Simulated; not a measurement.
**interstitial Ti in Si: molecular dynamics**

Purpose: to see whether the interstitial stays in its void or moves on. The start is relaxed first. Runs: 140 steps of 2 fs under a Langevin thermostat at 1500 K; 220 steps of 2 fs at constant energy, with velocities drawn for 2100 K. The host cell (diamond) has 16 atoms; the extra atom is the last.

All numbers below are computed with an electronic-structure code (DFT PBE, plane waves, PAW, scalar-relativistic, no spin polarisation).

**1. Starting point**

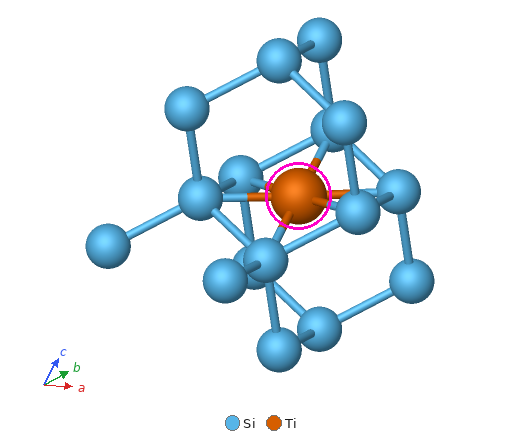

The starting structure, seen from a free direction (silicon blue, titanium orange). Each atom of the cell is drawn once, at one copy chosen for all pictures, so bonds across the cell's faces may be missing. Ringed: Ti17.

Coordinates:

```
Si Ti
1.0
     0.00000    5.43000    5.43000
     5.43000    0.00000    5.43000
     5.43000    5.43000    0.00000
Si Ti
16 1
Direct
  0.00000 0.00000 0.00000
  0.12500 0.12500 0.12500
  0.00000 0.00000 0.50000
  0.12500 0.12500 0.62500
  0.00000 0.50000 0.00000
  0.12500 0.62500 0.12500
  0.00000 0.50000 0.50000
  0.12500 0.62500 0.62500
  0.50000 0.00000 0.00000
  0.62500 0.12500 0.12500
  0.50000 0.00000 0.50000
  0.62500 0.12500 0.62500
  0.50000 0.50000 0.00000
  0.62500 0.62500 0.12500
  0.50000 0.50000 0.50000
  0.62500 0.62500 0.62500
  0.81495 0.80814 0.56065
```

**2. Relaxing the start**

input.yaml reads:

```yaml
accuracy: low
crystal:
  lattice:
    - [0.0, 5.43, 5.43]
    - [5.43, 0.0, 5.43]
    - [5.43, 5.43, 0.0]
  atoms:
    - { symbol: Si, position: [0.0, 0.0, 0.0] }
    - { symbol: Si, position: [0.125, 0.125, 0.125] }
    - { symbol: Si, position: [0.0, 0.0, 0.5] }
    - { symbol: Si, position: [0.125, 0.125, 0.625] }
    - { symbol: Si, position: [0.0, 0.5, 0.0] }
    - { symbol: Si, position: [0.125, 0.625, 0.125] }
    - { symbol: Si, position: [0.0, 0.5, 0.5] }
    - { symbol: Si, position: [0.125, 0.625, 0.625] }
    - { symbol: Si, position: [0.5, 0.0, 0.0] }
    - { symbol: Si, position: [0.625, 0.125, 0.125] }
    - { symbol: Si, position: [0.5, 0.0, 0.5] }
    - { symbol: Si, position: [0.625, 0.125, 0.625] }
    - { symbol: Si, position: [0.5, 0.5, 0.0] }
    - { symbol: Si, position: [0.625, 0.625, 0.125] }
    - { symbol: Si, position: [0.5, 0.5, 0.5] }
    - { symbol: Si, position: [0.625, 0.625, 0.625] }
    - { symbol: Ti, position: [0.8149463, 0.8081368, 0.5606465] }
basis:
  ecutwfc: 420.0
kpoints:
  mp_grid: { grid: [2, 2, 2] }
hamiltonian:
  xc: pbe
  pseudopotentials: { kind: paw, paw: { folder: soft_1 } }
scf:
  occupations: { method: fermi_dirac, width: 0.02 }
  lower_state_search: "off"
relax:
  f_tol: 0.08
  max_steps: 25
  adjacent_minimum: "off"
output:
  write_density: true
  write_potential: true
  elf: true
  volumetric_format: npy
```

Command:

```bash
$ dft run input.yaml --threads 1 --pin off --max-ram 3072MiB --backend cpu --events-out ev --progress --plain --runs-dir out
```

The log of the run, cut to the lines that bear on the results:

```text
Warning: RAYON_NUM_THREADS=1 ignored (pool sized by the plan → 1); use --threads N
[...]
Pseudopotentials: kind: paw
Pseudopotential: Si, paw, valence charge 4, recommended cutoff 420 eV (normal), <dir>
Pseudopotential: Ti, paw, valence charge 12, recommended cutoff 420 eV (normal), <dir>
Functional definition: PBE
[...]
Crystal: 17 atoms, lattice volume = 320.206 Å³
Basis set: ecut = 420 eV, 6231 PW (Γ), exchange–correlation on 108×108×108 points (8 copies of the dense FFT grid, shifted against one another)
Bands: 55, of which v1, the nominal top of the filled ones, is band 38 counted from 1 (37 counted from 0)
Symmetry: 1 space group operations
Space group: P1 (ITA 1), of the structure as read, at distance tolerance 6.8e-5 Å
k-points: 8
[...]
SCF iter   1: F=—  HF=-12677.465794 eV  |F-HF|=—  |Δ(HF+E_count)|=         —  Δρ=1.20e-1  dr2=1.26e2  ethr=3.10e-3  ⟨swp⟩=8.2  Hψ=2396  notcnv=0  defer=32
[...]
relax step   1: F+E_penalty+E_count = -12666.97885375 eV  Δ(F+E_penalty+E_count) = +0.000e0 eV  max|allowed force component| = 3.460e0 eV/Å  Δτ_max = 0.0000 Å  (8 SCF iters, dr2 threshold 1.00e-4 eV, accepted)
[...]
relax step   4: F+E_penalty+E_count = -12668.91793822 eV  Δ(F+E_penalty+E_count) = -3.463e-1 eV  max|allowed force component| = 1.077e0 eV/Å  Δτ_max = 0.1952 Å  (6 SCF iters, dr2 threshold 6.22e-5 eV, accepted)
[...]
relax step   5: F+E_penalty+E_count = -12669.30366477 eV  Δ(F+E_penalty+E_count) = -3.857e-1 eV  max|allowed force component| = 9.008e-1 eV/Å  Δτ_max = 0.1951 Å  (6 SCF iters, dr2 threshold 1.00e-4 eV, accepted)
[...]
```

**3. The output, continued: start relaxed**

The log, continued:

```text
preconditioner: auto → Kerker (q_TF=auto, 2.147 Å⁻¹)  [metal: Δε(μ)=0.000 eV  Ē_g=7.476 eV  σ=0.020 eV  W_gap=0.00  n_scr=58 (ndim 8)  ℏωp=17.1 eV  f_vac=0.000  D(μ)=24.34/eV (n_scr^D=282)]
relax step   6: F+E_penalty+E_count = -12669.71011702 eV  Δ(F+E_penalty+E_count) = -4.065e-1 eV  max|allowed force component| = 8.152e-1 eV/Å  Δτ_max = 0.1902 Å  (6 SCF iters, dr2 threshold 1.00e-4 eV, accepted)
eigensolver tolerance schedule calibrated: the retry pair's looser diagonalisation under-reported the residual by θ = 0.08 (0.13/decade); ethr = c·dr2/N_el runs at the constant in force after the calibration composes with the one it found (an armed cap, an earlier calibration), c = 5.6e-2
preconditioner: auto → Resta (q_TF=auto, 2.147 Å⁻¹)  ε∞=6.2  [insulator: Δε(μ)=0.051 eV  Ē_g=7.528 eV  σ=0.020 eV  W_gap=0.54  n_scr=58 (ndim 8)  ℏωp=17.1 eV  f_vac=0.000  D(μ)=18.06/eV (n_scr^D=168)  ε∞_Penn≈6.2]
preconditioner: auto → Kerker (q_TF=auto, 2.147 Å⁻¹)  [metal: Δε(μ)=0.006 eV  Ē_g=7.531 eV  σ=0.020 eV  W_gap=0.08  n_scr=58 (ndim 8)  ℏωp=17.1 eV  f_vac=0.000  D(μ)=20.92/eV (n_scr^D=228)]
relax step   7: F+E_penalty+E_count = -12670.06249461 eV  Δ(F+E_penalty+E_count) = -3.524e-1 eV  max|allowed force component| = 3.978e-1 eV/Å  Δτ_max = 0.1951 Å  (6 SCF iters, dr2 threshold 1.00e-4 eV, accepted)
preconditioner: auto → Kerker (q_TF=auto, 2.147 Å⁻¹)  [metal: Δε(μ)=0.032 eV  Ē_g=7.574 eV  σ=0.020 eV  W_gap=0.37  n_scr=58 (ndim 8)  ℏωp=17.1 eV  f_vac=0.000  D(μ)=21.00/eV (n_scr^D=228)]
relax step   8: F+E_penalty+E_count = -12670.21277158 eV  Δ(F+E_penalty+E_count) = -1.503e-1 eV  max|allowed force component| = 1.258e-1 eV/Å  Δτ_max = 0.2000 Å  (6 SCF iters, dr2 threshold 3.77e-5 eV, accepted)
preconditioner: auto → Resta (q_TF=auto, 2.147 Å⁻¹)  ε∞=6.1  [insulator: Δε(μ)=0.061 eV  Ē_g=7.571 eV  σ=0.020 eV  W_gap=0.62  n_scr=58 (ndim 8)  ℏωp=17.1 eV  f_vac=0.000  D(μ)=17.27/eV (n_scr^D=168)  ε∞_Penn≈6.1]
relax step   9: F+E_penalty+E_count = -12670.22541670 eV  Δ(F+E_penalty+E_count) = -1.265e-2 eV  max|allowed force component| = 5.218e-2 eV/Å  Δτ_max = 0.0383 Å  (6 SCF iters, accepted)
NSCF: frozen V_eff on 8 k-points
the band table was solved once a step of the walk had ended and its energy, with any forces and stress, was formed, with the checks that follow a solve (2811 applications of the Hamiltonian). They found nothing against the state; the energy, forces and stress were not computed again (output.eigenvalues in the input reference)
Free energy (F): -12670.225417 eV
Harris-Foulkes:  -12670.225417 eV  (|F-HF|=2.24e-8)
Internal energy: -12670.201368 eV  (E = F + TS)
E sigma→0 (E₀):  -12670.213393 eV
Entropy (-TS):   -0.024048 eV (-1.415 meV/atom)
Fermi energy:    7.590463 eV
[...]
--- Per-component energies (eV) ---
  E_band       = -107.500307
  E_kinetic    = 946.182498
  E_local      = -2115.018632  (includes V_loc(G=0)·N_el)
  E_nonlocal   = 426.979110
  E_hartree    = 875.495746
  E_xc         = -1023.383130
  E_vxc        = -914.982852  (∫ρ·V_xc dr)
  E_paw        = -9229.267920  (= ΣΔE_a)
  E_vpaw       = -201.649242  (= ΣTr[D̂ρ^β])
  E_aug_tail   = 0.000518  (compensation charges beyond the density's cutoff)
  E_ewald      = -2551.189557
  E_smearing   = -0.024048  (= −TS)
  E_closure    = 0.000000  (closes the sum)
  Σ components = -12670.225417   (vs F -12670.225417, Δ=0.00e0)
--- Forces (eV/Å), atoms counted from 1 ---
  atom   1  Si     0.04324500     0.05131436    -0.05217844
  atom   2  Si    -0.02248263    -0.02411659     0.00213860
  atom   3  Si    -0.00031300     0.00329670    -0.04667267
  atom   4  Si     0.00508949    -0.00122164     0.00193378
  atom   5  Si    -0.03081425     0.02050091     0.03093730
  atom   6  Si     0.00108051    -0.02510865     0.02542360
  atom   7  Si     0.04053250     0.00271172    -0.00302152
  atom   8  Si     0.01487141    -0.03727838    -0.01096649
  atom   9  Si     0.02145105    -0.02939200     0.02935998
  atom  10  Si    -0.02253898    -0.00185491     0.02448486
  atom  11  Si    -0.00017350     0.04583392    -0.00373360
  atom  12  Si    -0.03347177     0.01068536    -0.01030255
  atom  13  Si    -0.03094903    -0.03110879    -0.02036881
  atom  14  Si     0.00054661     0.00216963    -0.00236722
  atom  15  Si     0.02226617     0.02317542    -0.02342600
  atom  16  Si     0.01496947     0.01145627     0.03773148
  atom  17  Ti    -0.02331507    -0.02104940     0.02101836
  max |Σ_I F_I| component: 1.39e-5 eV/Å
--- Band table (eV; the first three rows and the last of 8) ---
  k-point 0: bands = ["-49.1904", "-25.5800", "-25.5793", "-25.5658", "-5.0640", "-2.8675", "-2.6299", "-2.6284", "-2.6226", "-1.0933", "-0.9180", "-0.9167", "-0.9160", "-0.9009", "-0.8997", "-0.0865", "-0.0484", "-0.0428", "-0.0417", "3.8952", "3.9039", "3.9080", "4.1974", "4.1977", "4.2038", "4.9522", "4.9540", "5.1270", "5.1311", "5.1313", "5.8614", "5.8627", "5.8775", "6.5964", "6.5980", "6.6009", "7.1637", "7.1950", "7.2014", "7.4841", "7.4933", "7.8479", "8.4353", "8.4371", "8.4399", "8.4946", "8.8284", "8.8300", "8.8313", "9.1370", "9.1412", "10.2769", "10.2779", "10.2808", "10.2929"]
  k-point 1: bands = ["-49.1904", "-25.5800", "-25.5793", "-25.5658", "-4.3538", "-4.1482", "-2.5575", "-2.3331", "-2.3315", "-2.2680", "-2.1987", "-2.1982", "0.3582", "0.4226", "0.4255", "0.5592", "0.5594", "0.6159", "2.6808", "2.9059", "3.1464", "3.1486", "3.2651", "3.4527", "3.4989", "3.5003", "4.2805", "4.2848", "4.7208", "4.7211", "4.8139", "4.9008", "5.6145", "5.6148", "6.2223", "6.2238", "7.3104", "7.6108", "7.6224", "8.0436", "8.0467", "8.4220", "8.8027", "8.8954", "8.9024", "8.9025", "9.8044", "9.9455", "9.9494", "10.5439", "10.5479", "10.8236", "10.8281", "11.3574", "11.3582"]
  k-point 2: bands = ["-49.1904", "-25.5800", "-25.5793", "-25.5658", "-4.3554", "-4.1476", "-2.5582", "-2.3293", "-2.3190", "-2.2651", "-2.2060", "-2.2019", "0.3449", "0.4091", "0.4227", "0.5542", "0.5563", "0.6217", "2.6936", "2.9252", "3.1603", "3.1684", "3.2697", "3.4497", "3.4985", "3.5035", "4.2653", "4.2728", "4.7194", "4.7289", "4.8079", "4.8927", "5.6119", "5.6250", "6.2187", "6.2200", "7.3122", "7.6080", "7.6397", "8.0275", "8.0347", "8.3962", "8.8104", "8.8802", "8.8946", "8.9057", "9.8196", "9.9333", "9.9387", "10.5422", "10.5511", "10.8032", "10.8334", "11.3661", "11.3752"]
  k-point 7: bands = ["-49.1904", "-25.5800", "-25.5793", "-25.5658", "-4.3557", "-4.1472", "-2.5580", "-2.3276", "-2.3190", "-2.2647", "-2.2083", "-2.2016", "0.3422", "0.4108", "0.4200", "0.5527", "0.5568", "0.6246", "2.6954", "2.9276", "3.1634", "3.1696", "3.2697", "3.4487", "3.4983", "3.5013", "4.2653", "4.2672", "4.7189", "4.7310", "4.8097", "4.8896", "5.6127", "5.6260", "6.2180", "6.2204", "7.3161", "7.6161", "7.6381", "8.0290", "8.0311", "8.3892", "8.8137", "8.8746", "8.8959", "8.9030", "9.8243", "9.9301", "9.9342", "10.5435", "10.5517", "10.8022", "10.8305", "11.3683", "11.3766"]
--- Relaxed structure (9 steps of the walk, 9 accepted, 0 SCFs on fresh bases) ---
  F+E_penalty+E_count = -12670.22541670 eV   max|allowed force component| = 5.218e-2 eV/Å
  atoms:
    - { symbol: Si, position: [-0.00015775130036306304, 3.401347208863644e-5, 0.00025140299264485235] }
    - { symbol: Si, position: [0.12523979741646663, 0.1243102929106414, 0.13371835972566243] }
    - { symbol: Si, position: [0.0017822491100688705, 0.0007168667981643092, 0.5145156624599657] }
    - { symbol: Si, position: [0.12034779621738524, 0.1210189912040417, 0.638325458781207] }
    - { symbol: Si, position: [-0.007576367448455801, 0.4975098272773337, 0.012076103150392647] }
    - { symbol: Si, position: [0.12471123558798772, 0.6168721155881663, 0.133568519586322] }
    - { symbol: Si, position: [0.0008320585202580555, 0.48354471129037435, 0.5146486975462973] }
    - { symbol: Si, position: [0.12599478473554904, 0.6177856176763528, 0.6385059847064054] }
    - { symbol: Si, position: [0.4982954455978198, -0.008657662663018817, 0.011984254009418605] }
    - { symbol: Si, position: [0.6167030484383331, 0.12426216424603032, 0.13370572034131573] }
    - { symbol: Si, position: [0.4830103669454414, 0.0006269125500828199, 0.514527196349179] }
    - { symbol: Si, position: [0.6183553430512083, 0.12486874079787513, 0.6383993811045554] }
    - { symbol: Si, position: [0.49786773392163425, 0.4974691283395865, 0.01209039677441609] }
    - { symbol: Si, position: [0.6222980268651855, 0.6212132978921464, 0.13404123957116876] }
    - { symbol: Si, position: [0.4988465537329714, 0.4979337934657362, 0.5042498225250068] }
    - { symbol: Si, position: [0.6176220855585186, 0.6177149456016473, 0.638521589201829] }
    - { symbol: Ti, position: [0.8707738930499926, 0.870913043552751, 0.38751671117421294] }
```

Run time: 2.2 min. Hardware: 1 thread of Arm Neoverse N1, shared host; peak memory 0.58 GiB.

Step by step:

| step | energy from step 1 (eV/cell) | largest force component (eV/Å) |
| --- | --- | --- |
| 1 | 0.0000 | 3.4600 |
| 2 | -1.2544 | 1.2496 |
| 3 | -1.5928 | 0.6905 |
| 4 | -1.9391 | 1.0772 |
| 5 | -2.3248 | 0.9008 |
| 6 | -2.7313 | 0.8152 |
| 7 | -3.0836 | 0.3978 |
| 8 | -3.2339 | 0.1258 |
| 9 | -3.2466 | 0.0522 |

Step 1 is the start.

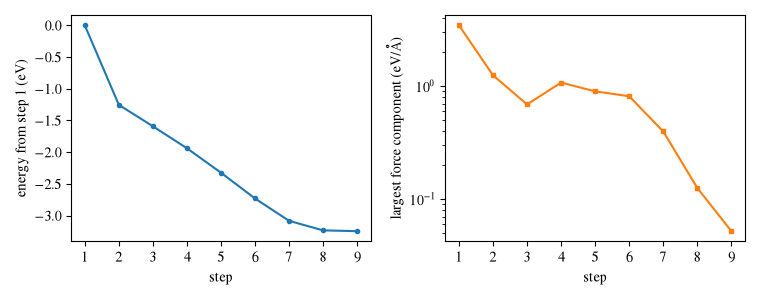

How energy and force went from step to step.

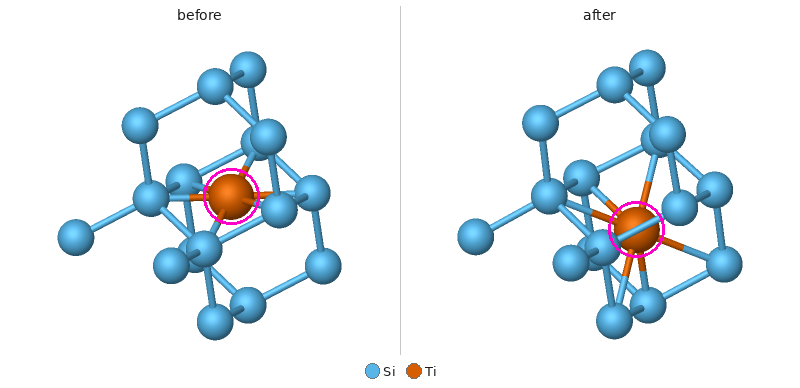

The structure before (left) and after (right), drawn at the same scale. Each atom of the cell is drawn once, at one copy chosen for all pictures, so bonds across the cell's faces may be missing.

Largest move: Ti17, 1.09 Å.

**4. Run 1**

140 steps of 2 fs under a Langevin thermostat at 1500 K, from the relaxed start.

input.yaml reads:

```yaml
accuracy: low
crystal:
  lattice:
    - [0.0, 5.43, 5.43]
    - [5.43, 0.0, 5.43]
    - [5.43, 5.43, 0.0]
  atoms:
    - { symbol: Si, position: [-0.00015775, 3.401e-05, 0.0002514] }
    - { symbol: Si, position: [0.1252398, 0.12431029, 0.13371836] }
    - { symbol: Si, position: [0.00178225, 0.00071687, 0.51451566] }
    - { symbol: Si, position: [0.1203478, 0.12101899, 0.63832546] }
    - { symbol: Si, position: [-0.00757637, 0.49750983, 0.0120761] }
    - { symbol: Si, position: [0.12471124, 0.61687212, 0.13356852] }
    - { symbol: Si, position: [0.00083206, 0.48354471, 0.5146487] }
    - { symbol: Si, position: [0.12599478, 0.61778562, 0.63850598] }
    - { symbol: Si, position: [0.49829545, -0.00865766, 0.01198425] }
    - { symbol: Si, position: [0.61670305, 0.12426216, 0.13370572] }
    - { symbol: Si, position: [0.48301037, 0.00062691, 0.5145272] }
    - { symbol: Si, position: [0.61835534, 0.12486874, 0.63839938] }
    - { symbol: Si, position: [0.49786773, 0.49746913, 0.0120904] }
    - { symbol: Si, position: [0.62229803, 0.6212133, 0.13404124] }
    - { symbol: Si, position: [0.49884655, 0.49793379, 0.50424982] }
    - { symbol: Si, position: [0.61762209, 0.61771495, 0.63852159] }
    - { symbol: Ti, position: [0.87077389, 0.87091304, 0.38751671] }
basis:
  ecutwfc: 420.0
kpoints:
  mp_grid: { grid: [2, 2, 2] }
hamiltonian:
  xc: pbe
  pseudopotentials: { kind: paw, paw: { folder: soft_1 } }
scf:
  occupations: { method: fermi_dirac, width: 0.02 }
  lower_state_search: "off"
md:
  timestep: 2
  n_steps: 140
  ensemble: nvt_langevin
  temperature: 1500.0
  initial_velocities: maxwell_boltzmann
  seed: 94377
  friction: 0.02
```

Command:

```bash
$ dft run input.yaml --threads 1 --pin off --max-ram 3072MiB --backend cpu --events-out ev --progress --plain --runs-dir out
```

The log of the run, cut to the lines that bear on the results:

```text
Warning: md: disabling space-group detection — thermal motion breaks the input geometry's symmetry, so no spatial operation reduces the k-mesh or symmetrises the density; time reversal is kept, so that k and −k are solved as one point where they differ and the mesh holds both, and exact [...]
Warning: RAYON_NUM_THREADS=1 ignored (pool sized by the plan → 1); use --threads N
[...]
[... 4 set-up lines as earlier in the session ...]
[...]
md step     9: t =    18.00 fs  T =   819.9 K  F+E_penalty+E_count = -12668.27677221 eV  E_kin = 1.801582 eV  (6 SCF iters)
[...]
md step    18: t =    36.00 fs  T =  1417.8 K  F+E_penalty+E_count = -12667.82582413 eV  E_kin = 3.115488 eV  (5 SCF iters)
[...]
md step    27: t =    54.00 fs  T =  1578.9 K  F+E_penalty+E_count = -12667.86530927 eV  E_kin = 3.469444 eV  (7 SCF iters)
[...]
md step    34: t =    68.00 fs  T =  1138.4 K  F+E_penalty+E_count = -12667.11383206 eV  E_kin = 2.501488 eV  (6 SCF iters)
md step    35: t =    70.00 fs  T =  1020.9 K  F+E_penalty+E_count = -12666.94087611 eV  E_kin = 2.243389 eV  (6 SCF iters)
```

**5. More of the same log: dynamics from the start**

Output, continued, cut to the lines that bear on the results:

```text
md step    36: t =    72.00 fs  T =  1137.1 K  F+E_penalty+E_count = -12666.78439301 eV  E_kin = 2.498650 eV  (6 SCF iters)
[...]
md step    58: t =   116.00 fs  T =  1433.5 K  F+E_penalty+E_count = -12666.95586240 eV  E_kin = 3.150060 eV  (6 SCF iters)
[...]
md step    80: t =   160.00 fs  T =  1279.5 K  F+E_penalty+E_count = -12667.16055443 eV  E_kin = 2.811585 eV  (7 SCF iters)
[...]
  atom   3  Si    -1.29996116     1.33430792     1.96691991
  atom   4  Si     2.65323263    -1.46913265    -3.54490045
  atom   5  Si     0.08828020    -0.41613648    -0.49911843
  atom   6  Si     0.88153420     0.68778012     0.97049677
  atom   7  Si    -0.41619128    -0.33219566    -0.51145585
  atom   8  Si    -0.18959498     1.66993854     0.52885544
[...]
--- MD trajectory: 140 steps, t = 0.0 → 280.0 fs ---
  final state: T = 1386.2 K   F+E_penalty+E_count = -12666.97450355 eV   E_kin = 3.046099 eV
```

It took 25 min on 1 thread of Arm Neoverse N1, shared host; peak memory 0.69 GiB.

(Part 1 of 3 ends here.)
